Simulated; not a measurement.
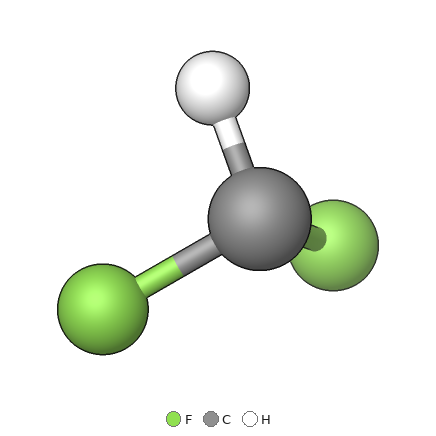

Charge −1, singlet. Computed geometry: PBE0-D4/def2-TZVPD optimisation. No frequency run is at hand to confirm it as a minimum. Method: RHF-CCSD(T), frozen core/def2-TZVPPD.

**What is the T1 diagnostic?**

0.015.

Timing: the CCSD(T)/def2-TZVPPD run behind this (4 atoms in its input) took 6 s of wall time on 2 threads of AMD EPYC 7B13. The host was shared, so the time is rough. The program was a development build.
